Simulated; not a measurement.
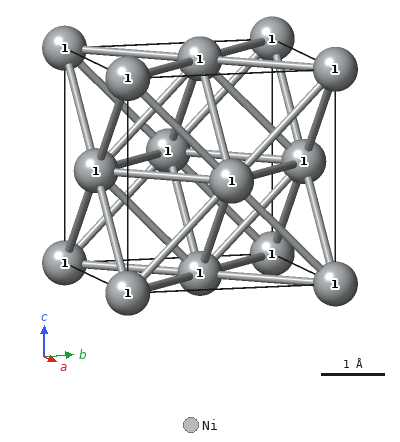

The structure (ball-and-stick view of the cell 4 times as large as that of the calculation, set on its symmetry axes, seen slightly off an axis; atoms are numbered from 1 in the order of the input). An atom can appear more than once, as a periodic image.

# Single-point calculation, with input and output: Ni

- system: Ni (Fm-3m, 1 atom in the cell)
- method: DFT, PBEsol, plane waves, PAW, spin-polarised

Figures and captions count atoms from 1; the log counts them from 0 in places.

## Input file
```yaml
crystal:
  lattice:
    - [0.0, 1.7316709324, 1.7316709324]
    - [1.7316709324, 0.0, 1.7316709324]
    - [1.7316709324, 1.7316709324, 0.0]
  atoms:
    - { symbol: Ni, position: [0.0, 0.0, 0.0], spin: 1.0 }
magnetization:
  spin_polarized: true
kpoints:
  mp_grid: { grid: [19, 19, 19] }
  band_path:
    path:
      - [0.0, 0.0, 0.0]
      - [0.5, 0.0, 0.5]
      - [0.625, 0.25, 0.625]
      - [0.375, 0.375, 0.75]
      - [0.0, 0.0, 0.0]
      - [0.5, 0.5, 0.5]
      - [0.5, 0.25, 0.75]
      - [0.5, 0.0, 0.5]
    npoints: 8
scf:
  occupations: { method: fermi_dirac, width: 0.05 }
hamiltonian:
  xc: pbesol
  pseudopotentials: { kind: paw }
output:
  forces: true
  stress: true
  eigenvalues: true
  populations: true
  write_density: true
  write_potential: true
  elf: true
  volumetric_format: npy
accuracy: low
```

Machine: 1 thread of Arm Neoverse V1, 24 GiB of memory available, shared host.

Run as:
```bash
dft run input.yaml --threads 1 --pin off --max-ram 3072MiB --backend cpu --events-out ev --progress --plain --runs-dir out
```

## Output
```
Engine: dft, aarch64-unknown-linux-gnu
Pseudopotentials: kind: paw
Pseudopotential: Ni, paw, valence charge 18, recommended cutoff 420 eV (normal), Ni.paw
Functional definition: PBEsol
  exchange = pbesol_x
  correlation = pbesol_c
Crystal: 1 atoms, lattice volume = 10.385 Å³
Basis set: ecut = 420 eV, 181 PW (Γ), exchange–correlation on 36×36×36 points (8 copies of the dense FFT grid, shifted against one another)
Bands: 14, of which v1, the nominal top of the filled ones, is band 9 counted from 1 (8 counted from 0)
Symmetry: 48 space group operations
Space group: Fm-3m (ITA 225), of the structure as read, at distance tolerance 2.2e-5 Å
Magnetic group: BNS 225.116 (UNI 1618), of the structure as read, at distance tolerance 2.2e-5 Å
k-points: 220 of 6859
Non-local potential: Ni, projectors of the file, l = 0: 3, l = 1: 2, l = 2: 3, l = 3: 1
PAW form: soft (Blöchl's): semilocal exchange-correlation on the pseudo side does not see the compensation charge
PAW frozen core: Ni, regenerated for the run's functional, and the local potential with it (the file was generated under x = pbe(κ = 0.804, μ = 0.2195149727645171), c = pbe(β = 0.06672455060314922))
PAW one-centre angular grid: Ni, 590 points (default); XC on 64 Gauss nodes
Initial density: superposition of atomic densities (chi_scale 0.1, normalization cell)
Starting moments: Σ|m| = 1 μB on 1 of 1 site
Initial wavefunctions: pseudopotential atomic-orbital guess
Functional: x = pbesol(κ = 0.804, μ = 0.12345679012345678), c = pbesol(β = 0.046)
SCF iter   1: F=—  HF=-5804.389419 eV  |F-HF|=—  |Δ(HF+E_count)|=         —  Δρ=7.22e-2 (↑6.97e-2 ↓7.22e-2)  dr2=1.20e0  dr2_m=1.02e-2  M=0.820 μB ∫|m|=0.877 μB  β_m=0.30  ethr=3.10e-3  ⟨swp⟩=5.7  Hψ=32316  notcnv=0
Mixer restart at iter 1: flushing history
preconditioner: auto → none  [metal: Δε(μ)=0.012 eV  Ē_g=16.351 eV  σ=0.050 eV  W_gap=0.06  n_scr=0 (ndim 8)  ℏωp=36.4 eV  f_vac=0.000  D(μ)=1.33/eV (n_scr^D=14)]
SCF iter   2: F=—  HF=-5804.049276 eV  |F-HF|=—  |Δ(HF+E_count)|=   3.40e-1  Δρ=5.67e-2 (↑3.60e-2 ↓5.67e-2)  dr2=3.98e-1  dr2_m=2.09e-2  M=0.746 μB ∫|m|=0.801 μB  β_m=0.25  ethr=3.10e-3  ⟨swp⟩=2.9  Hψ=14902  notcnv=0  defer=150
SCF iter   3: F=—  HF=-5804.233039 eV  |F-HF|=—  |Δ(HF+E_count)|=   1.84e-1  Δρ=2.31e-2 (↑1.04e-2 ↓2.31e-2)  dr2=2.68e-2  dr2_m=1.25e-2  M=0.755 μB ∫|m|=0.814 μB  β_m=0.62  ethr=2.21e-3  ⟨swp⟩=2.5  Hψ=10665  notcnv=0  defer=150
SCF iter   4: F=—  HF=-5804.912800 eV  |F-HF|=—  |Δ(HF+E_count)|=   6.80e-1  Δρ=2.95e-2 (↑8.68e-3 ↓2.95e-2)  dr2=8.02e-2  dr2_m=1.32e-2  M=0.672 μB ∫|m|=0.747 μB  β_m=0.25  ethr=1.49e-4  ⟨swp⟩=2.6  Hψ=12836  notcnv=0  defer=157
SCF iter   5: F=—  HF=-5804.959475 eV  |F-HF|=—  |Δ(HF+E_count)|=   4.67e-2  Δρ=6.41e-3 (↑6.41e-3 ↓2.47e-3)  dr2=3.38e-3  dr2_m=9.00e-4  M=0.671 μB ∫|m|=0.747 μB  β_m=0.46  ethr=1.49e-4  ⟨swp⟩=2.7  Hψ=13512  notcnv=0  defer=175
SCF iter   6: F=—  HF=-5804.978117 eV  |F-HF|=—  |Δ(HF+E_count)|=   1.86e-2  Δρ=4.69e-3 (↑4.69e-3 ↓4.24e-3)  dr2=1.17e-5  dr2_m=1.90e-3  M=0.635 μB ∫|m|=0.714 μB  β_m=0.31  ethr=1.88e-5  ⟨swp⟩=2.2  Hψ=8120  notcnv=0  defer=176
SCF iter   7: F=-5804.978584 eV  HF=-5804.978967 eV  |F-HF|=3.83e-4  |Δ(HF+E_count)|=   8.50e-4  Δρ=2.91e-3 (↑2.91e-3 ↓3.73e-4)  dr2=4.56e-4  dr2_m=2.02e-4  M=0.623 μB ∫|m|=0.703 μB  β_m=0.35  ethr=6.51e-8  ⟨swp⟩=3.2  Hψ=13181  notcnv=0  defer=180
SCF iter   8: F=-5804.978929 eV  HF=-5804.978928 eV  |F-HF|=1.12e-6  |Δ(HF+E_count)|=   3.92e-5  Δρ=7.39e-4 (↑6.75e-4 ↓7.39e-4)  dr2=6.14e-7  dr2_m=4.75e-5  M=0.619 μB ∫|m|=0.698 μB  β_m=0.68  ethr=6.51e-8  ⟨swp⟩=2.2  Hψ=10669  notcnv=0  defer=180
SCF iter   9: F=-5804.978929 eV  HF=-5804.978930 eV  |F-HF|=3.33e-7  |Δ(HF+E_count)|=   2.16e-6  Δρ=9.79e-5 (↑9.79e-5 ↓3.31e-5)  dr2=6.10e-7  dr2_m=2.43e-7  M=0.620 μB ∫|m|=0.700 μB  β_m=0.84  ethr=3.41e-9  ⟨swp⟩=2.2  Hψ=9812  notcnv=0  defer=179
SCF iter  10: F=-5804.978930 eV  HF=-5804.978930 eV  |F-HF|=2.27e-9  |Δ(HF+E_count)|=   2.68e-9  Δρ=7.45e-6 (↑3.58e-6 ↓7.45e-6)  dr2=7.42e-10  dr2_m=2.85e-9  M=0.621 μB ∫|m|=0.700 μB  β_m=0.92  ethr=3.39e-9  ⟨swp⟩=2.2  Hψ=8047  notcnv=0  defer=180
SCF iter  11: F=-5804.978930 eV  HF=-5804.978930 eV  |F-HF|=2.00e-11  |Δ(HF+E_count)|=   3.06e-9  Δρ=1.21e-6 (↑9.17e-7 ↓1.21e-6)  dr2=5.84e-12  dr2_m=1.07e-10  M=0.621 μB ∫|m|=0.700 μB  ethr=4.12e-12  ⟨swp⟩=5.5  Hψ=31694  notcnv=0
SCF 1 converged in 11 iterations: F = -5804.978930 eV  dr2 = 5.84e-12
  greatest PAW one-centre occupation: 1.001 electrons in one spin orbital (limit 2), on the Ni atom at site 0 (counted from 0), in its partial waves of l = 1
```

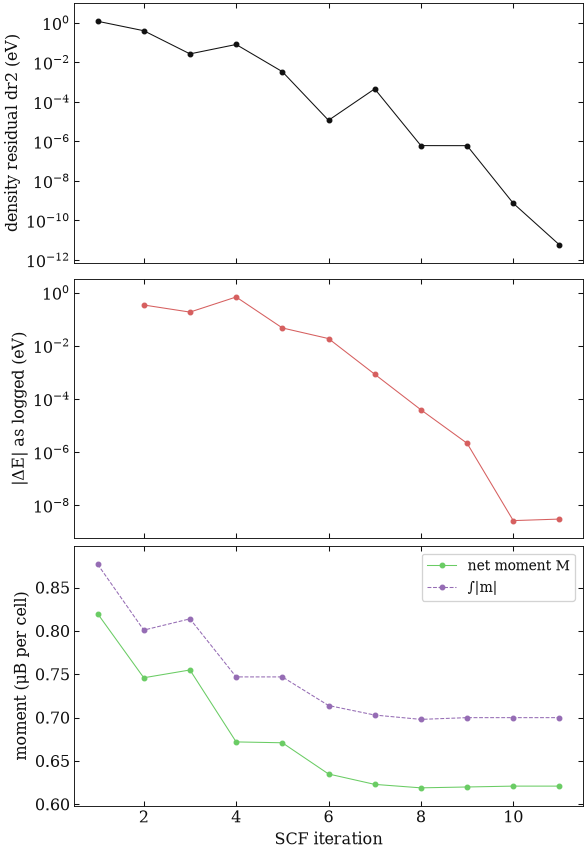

Convergence of the self-consistent field: density residual dr2, size of the energy change and magnetic moment against the SCF iteration. The residual falls unevenly and jumps up by a factor of two or more 2 times on the way down. The net moment goes from 0.8 to 0.6 μB per cell.

```
at 1 of the mixer's solves, the last at iteration 6, it left a direction of its history that read negative out of its fit and stepped the other way along it
NSCF: frozen V_eff on 57 k-points
SCF converged after 11 iterations
Magnetization: 0.6205 μB (9.3103 up, 8.6897 down)
Absolute magnetization: 0.7005 μB (∫|ρ↑−ρ↓|, with the PAW one-centre terms)
Spin contamination: 0.0056 ħ² per cell (⟨S²⟩ above its minimum at these occupations)
Per-site moments (μB) at R_I (Å): [(0.6548769847084824, 1.010192913744029)]
Free energy (F): -5804.978930 eV
Harris-Foulkes:  -5804.978930 eV  (|F-HF|=2.00e-11)
Internal energy: -5804.964359 eV  (E = F + TS)
E sigma→0 (E₀):  -5804.971644 eV
Entropy (-TS):   -0.014571 eV (-14.571 meV/atom)
Fermi energy:    19.088710 eV
--- Per-component energies (eV) ---
  E_band       = -268.411706
  E_kinetic    = 283.221431
  E_local      = -3358.393344  (includes V_loc(G=0)·N_el)
  E_nonlocal   = 635.820243
  E_hartree    = 1401.361625
  E_xc         = -84.900207
  E_vxc        = -109.889875  (∫ρ·V_xc dr)
  E_paw        = -1594.126572  (= ΣΔE_a)
  E_vpaw       = -521.893713  (= ΣTr[D̂ρ^β])
  E_aug_tail   = 0.000483  (compensation charges beyond the density's cutoff)
  E_ewald      = -3088.145307
  E_core_change = 0.197289  (= ΣΔE_core)
  E_smearing   = -0.014571  (= −TS)
  E_closure    = -0.000000  (closes the sum)
  Σ components = -5804.978930   (vs F -5804.978930, Δ=0.00e0)
--- Forces (eV/Å), atoms counted from 1 ---
  atom   1  Ni    -0.00000000     0.00000000    -0.00000000
  max |Σ_I F_I| component: 2.47e-32 eV/Å
--- Stress (GPa, compression-positive) ---
        0.002320       0.000000       0.000000
        0.000000       0.002320       0.000000
        0.000000      -0.000000       0.002320
  P = ⅓ Tr σ = 0.0023 GPa (0.023 kbar)
--- Band table (eV; the first three rows and the last of 440) ---
  k-point 0 ↑: bands = ["-84.3516", "-44.7292", "-44.7292", "-44.7292", "9.5815", "16.5130", "16.5130", "16.5130", "17.7757", "17.7757", "42.9060", "47.2281", "47.2281", "47.2281"]
  k-point 1 ↑: bands = ["-84.3505", "-44.7364", "-44.7302", "-44.7302", "9.6940", "16.4819", "16.5396", "16.5396", "17.7641", "17.7641", "42.6040", "45.6970", "46.9380", "46.9380"]
  k-point 2 ↑: bands = ["-84.3472", "-44.7572", "-44.7332", "-44.7332", "10.0268", "16.3965", "16.6103", "16.6103", "17.7378", "17.7378", "41.1076", "44.3267", "46.3714", "46.3714"]
  k-point 219 ↓: bands = ["-83.4765", "-44.1134", "-44.1030", "-44.0300", "15.4307", "16.2388", "16.5154", "18.2907", "19.4672", "26.8373", "27.1106", "29.7181", "31.0469", "48.8011"]
--- Löwdin populations: 1 site ---
  site symbol       q [e]    m [muB]
     0     Ni     17.7758     0.6476
  spilling = 0.012455 (of n_electrons = 18.000000)
```

## File populations.tsv
```
# site	symbol	l	j	q_up	q_dn
# orbitals = lowdin
# n_electrons = 18.000000
# spilling = 0.012455
0	Ni	0_3S	-	0.997776	0.997850
0	Ni	0_4S	-	0.471544	0.482470
0	Ni	1_3P	-	2.998964	2.998928
0	Ni	2_3D	-	4.743442	4.084835
```

## File rho_z.tsv
```
# z_ang	rho[e/angstrom^3]	rho_spin[e/angstrom^3]
# format = dft-planar-average/11
# lattice	0.000000000	1.731670932	1.731670932
# lattice	1.731670932	0.000000000	1.731670932
# lattice	1.731670932	1.731670932	0.000000000
# sites	1
# site	28	0.000000000	0.000000000	0.000000000
0.000000	4.702105e0	2.012904e-1
0.136053	4.280825e0	1.780867e-1
0.272106	3.267906e0	1.259914e-1
0.408159	2.167810e0	7.544142e-2
0.544212	1.326246e0	4.035764e-2
0.680265	8.068604e-1	1.902874e-2
0.816318	5.255152e-1	6.445752e-3
0.952370	3.870158e-1	-9.005073e-4
1.088423	3.286396e-1	-4.577734e-3
1.224476	3.136959e-1	-5.588139e-3
1.360529	3.286396e-1	-4.577734e-3
1.496582	3.870158e-1	-9.005073e-4
1.632635	5.255152e-1	6.445752e-3
1.768688	8.068604e-1	1.902874e-2
1.904741	1.326246e0	4.035764e-2
2.040794	2.167810e0	7.544142e-2
2.176847	3.267906e0	1.259914e-1
2.312900	4.280825e0	1.780867e-1
```

## File v_z.tsv
```
# z_ang	v_es[eV]	v_tot_up[eV]	v_tot_dn[eV]
# format = dft-planar-average/11
# xc	pbesol
# density_cutoff_ev	1680
# datasets	Ni=:simpson_from_first_knot:soft:shift=-1124341
# lattice	0.000000000	1.731670932	1.731670932
# lattice	1.731670932	0.000000000	1.731670932
# lattice	1.731670932	1.731670932	0.000000000
# sites	1
# site	28	0.000000000	0.000000000	0.000000000
0.000000	-2.560232e0	-1.758521e1	-1.752448e1
0.136053	-1.941271e0	-1.684415e1	-1.678821e1
0.272106	-1.496722e-1	-1.470415e1	-1.465946e1
0.408159	2.635680e0	-1.139220e1	-1.136013e1
0.544212	6.123311e0	-7.260132e0	-7.241804e0
0.680265	9.903992e0	-2.778844e0	-2.781509e0
0.816318	1.346609e1	1.463065e0	1.424156e0
0.952370	1.629534e1	4.854897e0	4.765032e0
1.088423	1.800107e1	6.923579e0	6.785278e0
1.224476	1.852546e1	7.571667e0	7.413068e0
1.360529	1.800107e1	6.923579e0	6.785278e0
1.496582	1.629534e1	4.854897e0	4.765032e0
1.632635	1.346609e1	1.463065e0	1.424156e0
1.768688	9.903992e0	-2.778844e0	-2.781509e0
1.904741	6.123311e0	-7.260132e0	-7.241804e0
2.040794	2.635680e0	-1.139220e1	-1.136013e1
2.176847	-1.496722e-1	-1.470415e1	-1.465946e1
2.312900	-1.941271e0	-1.684415e1	-1.678821e1
```

## Key numbers

| quantity | value |
| --- | --- |
| outcome | converged |
| space group (tolerance 0.01 Å) | Fm-3m (225) |
| electrons treated | 18 |
| free energy | −5804.9789 eV |
| Fermi energy | 19.089 eV |
| net moment of the cell | 0.62 μB |
| integrated absolute moment | 0.70 μB |
| pressure | 0.00 GPa |
| largest force (length of the vector) | under 0.001 eV/Å |
| wall time | 8.6 s |
| peak memory | 0.32 GiB |

## Notes

Settings chosen away from the usual ones: accuracy = "low". These settings are looser than, or depart from, a standard set-up, so the numbers are not reference values for this system. The input asks for low accuracy.
